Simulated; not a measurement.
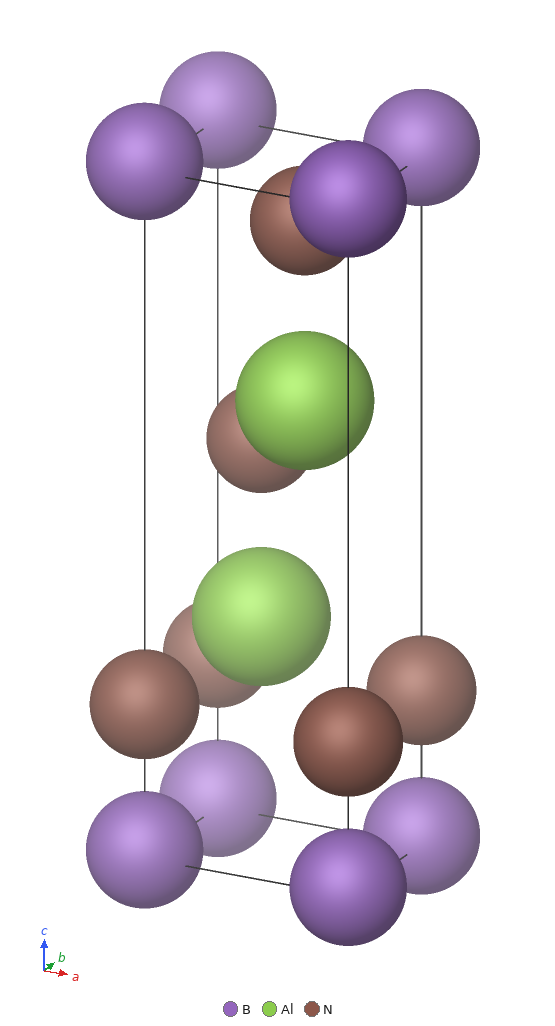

View slightly off an axis, drawn as a spheres-only model. Atoms at the boundary of the conventional unit cell (the box) are drawn once for each face, edge or corner they touch.

Al₂BN₃, space group P3m1 (No. 156), a = 2.941 Å, b = 2.941 Å, c = 7.180 Å, α = 90.00°, β = 90.00°, γ = 120.00°. The initial geometry was a structure type filled with these elements by a generator (whether the compound takes this form wasn't checked). Earlier steps of the study, as a rule a relaxation of our own, may have changed the cell and positions, so they can lie some per cent off the listed ones. It went into a calculation with the program.

This one geometry was computed with an electronic-structure code (DFT, plane waves, PAW) at four levels of theory: r2SCAN, HSE06, PBE0 and PBE. It was relaxed beforehand with r2SCAN.

Which level gives the highest pressure at this volume, and what does that say about its equilibrium volume?

Answer. Highest: PBE (4.6 GPa), which points to the largest equilibrium volume. Lowest, with the smallest volume: HSE06 (-1.6 GPa) and PBE0 (-1.7 GPa). Levels within 0.5 GPa of each other can't be told apart.

How does the band gap change with the level of theory?

Answer. PBE: a gap of 3.13 eV, indirect; r2SCAN: a gap of 3.67 eV, indirect; HSE06: a gap of 4.30 eV, indirect; PBE0: a gap of 5.03 eV, indirect.

Collect the results in a table.

Answer.
| level | cutoff (eV) | k-mesh of the run's cell | gap (eV) | pressure (GPa) |
| --- | --- | --- | --- | --- |
| r2SCAN | 500 | 12×12×4 | 3.67 | 0.0 |
| HSE06 | 420 | 6×6×2 | 4.30 | -1.6 |
| PBE0 | 420 | 6×6×2 | 5.03 | -1.7 |
| PBE | 420 | 12×12×4 | 3.13 | 4.6 |

Gaps are taken on the k-mesh, the band path or extra points of each run.

Wall times with 6 atoms in the input: PBE band structure, 2.7 s; r2SCAN single point, 4.4 s; PBE0 single point, 22 s; HSE06 single point, 23 s. They ran on 4 threads of Intel Xeon Platinum 8259CL (Skylake/Cascade Lake). Launch command: `dft run input.yaml --threads 4 --pin off --max-ram 6451MiB --backend cpu --events-out ev --progress --plain --runs-dir out`. This isn't a like-for-like benchmark. The hosts were shared, so the times are rough. The program was a development build.
